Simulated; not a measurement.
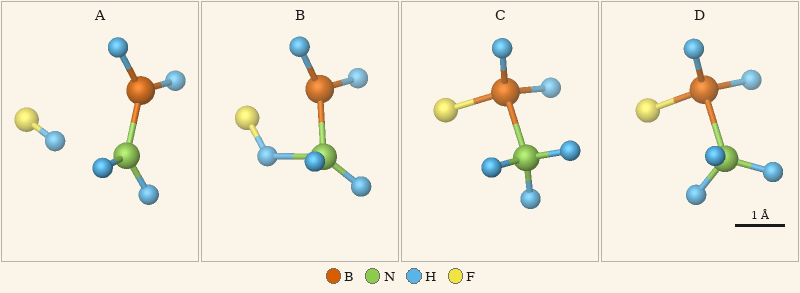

4 geometries from a converged minimum-energy path of BNH5F, shuffled. Style: ball-and-stick. Shown at a tilt.

All numbers below come from an electronic-structure code, RKS BLYP-D4/def2-SVP. Settings: 5 movable images; climbing image; force threshold 0.05 eV/Å; iteration limit 60; starting path through a guess of the saddle point.

**Which frame is the top of the path?**

B. In order along the path, whose images run from 0 to 6: A (image 0, 0.0 kcal/mol), B (image 2, +7.7 kcal/mol), D (image 4, −19.8 kcal/mol), C (image 6, −21.0 kcal/mol). Breaking: F–H (0.95 → 2.68 Å). Forming: B–F (2.82 → 1.40 Å), H–N (1.91 → 1.03 Å).

Run times: of two timed runs behind this, the shorter needed 43 s of wall time and the longer 1.9 min, on one thread of Arm Neoverse V1. The hosts were shared with other jobs. The program was a development build.
